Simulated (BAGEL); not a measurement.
# PBE0/6-31G(d) (density fitting with qzvpp-jkfit, spherical functions) run of C2H4FNO (SMILES O=CNCF)

What is the energy change on altering one bond length of C2H4FNO at PBE0/6-31G* (density fitting with qzvpp-jkfit, spherical functions)? 

The calculation is run with BAGEL 1.2.2.

3 further runs of the same task are left out: 3 set aside as unsound or not needed.

## (1) The structure to begin with

C2H4FNO: 9 atoms, total charge 0, spin state singlet. SMILES: `O=CNCF`. Geometry: relaxed at PBE0-D4/def2-TZVP. This is one conformer, not always the lowest.

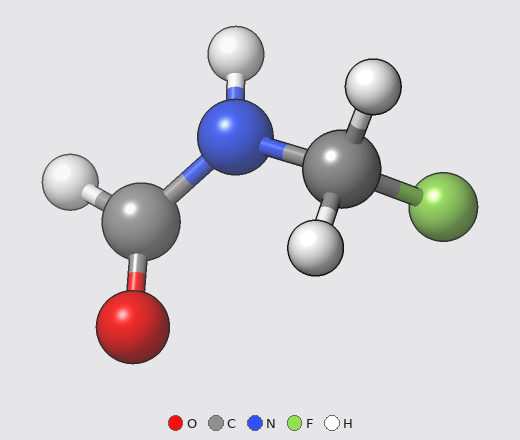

Viewed from a chosen angle; oxygen red, carbon grey, nitrogen blue, fluorine green, hydrogen white.

## (2) A single-point energy at PBE0/6-31G(d) (density fitting with qzvpp-jkfit, spherical functions)

dft.json

```json
{ "bagel": [

{
  "title": "molecule",
  "basis": "6-31gs.json",
  "df_basis": "qzvpp-jkfit",
  "angstrom": true,
  "geometry": [
    { "atom": "O", "xyz": [      -1.594800,       0.219400,       1.164100 ] },
    { "atom": "C", "xyz": [      -0.461400,       0.619800,       1.116600 ] },
    { "atom": "N", "xyz": [       0.475600,       0.212400,       0.210900 ] },
    { "atom": "C", "xyz": [       0.166700,      -0.652700,      -0.863900 ] },
    { "atom": "F", "xyz": [      -0.120900,       0.060300,      -2.014300 ] },
    { "atom": "H", "xyz": [      -0.053000,       1.356300,       1.832700 ] },
    { "atom": "H", "xyz": [       1.372200,       0.669000,       0.225100 ] },
    { "atom": "H", "xyz": [      -0.714400,      -1.235000,      -0.596600 ] },
    { "atom": "H", "xyz": [       1.018600,      -1.295800,      -1.091700 ] }
  ]
},

{
  "title": "ks",
  "xc_func": "pbe0",
  "charge": 0
},

{
  "title": "print",
  "file": "orbitals.molden",
  "orbitals": true
}

]}
```

The basis set 6-31G* is read from a file made from the Basis Set Exchange's data (not shown).

The run is started by

```console
$ BAGEL_NUM_THREADS=1 BAGEL dft.json > dft.out
```

The log of the run:

```text
* using 1 threads per process

  ===============================================================
  ===============================================================

  *** Geometry ***

  { "atom" : "O", "xyz" : [     -3.013735,      0.414606,      2.199830 ] },
  { "atom" : "C", "xyz" : [     -0.871920,      1.171252,      2.110068 ] },
  { "atom" : "N", "xyz" : [      0.898754,      0.401378,      0.398543 ] },
  { "atom" : "C", "xyz" : [      0.315017,     -1.233424,     -1.632534 ] },
  { "atom" : "F", "xyz" : [     -0.228468,      0.113950,     -3.806475 ] },
  { "atom" : "H", "xyz" : [     -0.100155,      2.563036,      3.463301 ] },
  { "atom" : "H", "xyz" : [      2.593082,      1.264227,      0.425377 ] },
  { "atom" : "H", "xyz" : [     -1.350020,     -2.333812,     -1.127411 ] },
  { "atom" : "H", "xyz" : [      1.924875,     -2.448707,     -2.063014 ] },

  Number of auxiliary basis functions:      453

  Since a DF basis is specified, we compute 2- and 3-index integrals:
    o Being stored without compression. Storage requirement is 0.022 GB

  Number of basis functions:       78
  Number of electrons      :       40

    * METHOD: MOLECULE                             0.17

  *** Kohn-Sham DFT ***

    * Removing 17216 points whose weight is below 1.00e-10
    * Grid points: 116938

  === Nuclear Repulsion ===
   176.9838265166

       - DIIS with orbital gradients will be used.

  === KS iteration (pbe0 / 6-31gs.json) ===
      0       -278.06315657          0.14542274           0.28
      1       -268.19362089          0.17994133           0.27
      2       -254.13864252          0.22225850           0.27
      3       -291.31108115          0.14181866           0.28
      4       -294.35464652          0.14609385           0.29
      5       -307.57192680          0.03351731           0.29
      6       -307.36370078          0.04266060           0.28
      7       -308.03848290          0.01204351           0.28
      8       -308.08762161          0.00498891           0.28
      9       -308.09672720          0.00279428           0.29
     10       -308.10002984          0.00047701           0.29
     11       -308.10011972          0.00009259           0.29
     12       -308.10012114          0.00007038           0.30
     13       -308.10012315          0.00000690           0.30
     14       -308.10012317          0.00000320           0.29
     15       -308.10012317          0.00000168           0.29
     16       -308.10012317          0.00000032           0.29
     17       -308.10012317          0.00000013           0.29
     18       -308.10012317          0.00000011           0.29
     19       -308.10012317          0.00000002           0.28
     20       -308.10012317          0.00000000           0.28
    * SCF iteration converged.

    * Permanent dipole moment:
           (   -1.440951,     0.018302,    -0.195589) a.u.

    * METHOD: KS                                   6.56

    * METHOD: PRINT                                0.01

  ===============================================================
```

It took 6.9 s on 1 thread of Arm Neoverse V2, shared host; peak memory 0.43 GiB.

## (3) The distorted shape at the same level

input.json

```json
{ "bagel" : [

{
  "title" : "molecule",
  "basis" : "6-31gs.json",
  "df_basis" : "qzvpp-jkfit",
  "angstrom" : "true",
  "geometry" : [
    { "atom" : "O", "xyz" : [      -2.670728,      -0.328524,       1.147060 ] },
    { "atom" : "C", "xyz" : [      -1.537328,       0.071876,       1.099560 ] },
    { "atom" : "N", "xyz" : [      -0.600328,      -0.335524,       0.193860 ] },
    { "atom" : "C", "xyz" : [      -0.909228,      -1.200624,      -0.880940 ] },
    { "atom" : "F", "xyz" : [      -1.196828,      -0.487624,      -2.031340 ] },
    { "atom" : "H", "xyz" : [      -1.128928,       0.808376,       1.815660 ] },
    { "atom" : "H", "xyz" : [       1.372200,       0.669000,       0.225100 ] },
    { "atom" : "H", "xyz" : [      -1.790328,      -1.782924,      -0.613640 ] },
    { "atom" : "H", "xyz" : [      -0.057328,      -1.843724,      -1.108740 ] }
  ]
},

{ "title" : "ks", "xc_func" : "pbe0" },

{ "title" : "print", "file" : "orbitals.molden", "orbitals" : "true" }

]}
```

The basis set 6-31G* is read from a file made from the Basis Set Exchange's data (not shown).

The run is started by

```console
$ BAGEL_NUM_THREADS=1 BAGEL input.json > input.out
```

The log of the run:

```text
* using 1 threads per process

  ===============================================================
  ===============================================================

  *** Geometry ***

  { "atom" : "O", "xyz" : [     -5.046944,     -0.620820,      2.167629 ] },
  { "atom" : "C", "xyz" : [     -2.905129,      0.135826,      2.077867 ] },
  { "atom" : "N", "xyz" : [     -1.134456,     -0.634048,      0.366342 ] },
  { "atom" : "C", "xyz" : [     -1.718192,     -2.268851,     -1.664735 ] },
  { "atom" : "F", "xyz" : [     -2.261677,     -0.921476,     -3.838676 ] },
  { "atom" : "H", "xyz" : [     -2.133365,      1.527609,      3.431100 ] },
  { "atom" : "H", "xyz" : [      2.593082,      1.264227,      0.425377 ] },
  { "atom" : "H", "xyz" : [     -3.383230,     -3.369238,     -1.159612 ] },
  { "atom" : "H", "xyz" : [     -0.108334,     -3.484133,     -2.095215 ] },

  Number of auxiliary basis functions:      453

  Since a DF basis is specified, we compute 2- and 3-index integrals:
    o Being stored without compression. Storage requirement is 0.022 GB

  Number of basis functions:       78
  Number of electrons      :       40

    * METHOD: MOLECULE                             0.18

  *** Kohn-Sham DFT ***

    * Removing 16045 points whose weight is below 1.00e-10
    * Grid points: 118109

  === Nuclear Repulsion ===
   173.0143561046

       - DIIS with orbital gradients will be used.

  === KS iteration (pbe0 / 6-31gs.json) ===
      0       -277.94204085          0.14160499           0.31
      1       -267.40681727          0.17844161           0.29
      2       -263.28714591          0.19747371           0.29
      3       -291.41743973          0.14911056           0.29
      4       -302.61913657          0.08933783           0.28
      5       -305.42350162          0.06803838           0.29
      6       -307.49882232          0.02615651           0.29
      7       -307.82123030          0.01283772           0.28
      8       -307.85614434          0.00817075           0.28
      9       -307.88680135          0.00563338           0.29
     10       -307.89946109          0.00254750           0.28
     11       -307.90204487          0.00028295           0.28
     12       -307.90209266          0.00003489           0.28
     13       -307.90209334          0.00004098           0.28
     14       -307.90209412          0.00001129           0.28
     15       -307.90209423          0.00001101           0.27
     16       -307.90209429          0.00000347           0.27
     17       -307.90209430          0.00000306           0.27
     18       -307.90209430          0.00000170           0.27
     19       -307.90209430          0.00000053           0.27
     20       -307.90209430          0.00000025           0.27
     21       -307.90209430          0.00000017           0.27
     22       -307.90209430          0.00000008           0.27
     23       -307.90209430          0.00000003           0.26
     24       -307.90209430          0.00000007           0.27
     25       -307.90209430          0.00000002           0.28
     26       -307.90209430          0.00000001           0.27
     27       -307.90209430          0.00000001           0.27
    * SCF iteration converged.

    * Permanent dipole moment:
           (   -1.243373,     0.077409,    -0.203154) a.u.

    * METHOD: KS                                   8.34

    * METHOD: PRINT                                0.01

  ===============================================================
```

Run time: 8.7 s. Hardware: 1 thread of Arm Neoverse V2, shared host; peak memory 0.43 GiB.

## (4) Results

Level: PBE0/6-31G* (density fitting with qzvpp-jkfit, spherical functions).

| quantity | value |
| --- | --- |
| first shape: total energy | -308.10012 Eh |
| first shape: dipole moment | 3.70 D |
| first shape: HOMO energy | -7.63 eV |
| first shape: LUMO energy | 0.54 eV |
| first shape: HOMO–LUMO gap | 8.17 eV |
| distorted shape: total energy | -307.90209 Eh |
| distorted shape: dipole moment | 3.21 D |
| distorted shape: HOMO energy | -7.81 eV |
| distorted shape: LUMO energy | -4.95 eV |
| distorted shape: HOMO–LUMO gap | 2.86 eV |
| energy change with the N3–H7 bond stretched from 1.006 to 2.214 Å | 5.389 eV |

**Reading.** One bond (distorted shape) is far stretched, which a spin-restricted single reference describes badly; a broken-symmetry solution may lie lower. With the N3–H7 bond stretched from 1.006 to 2.214 Å the energy rises by 5.39 eV (520 kJ/mol). The first shape isn't relaxed at this level, so the change isn't measured from a minimum. A restricted reference can't describe the breaking bond well at this length.
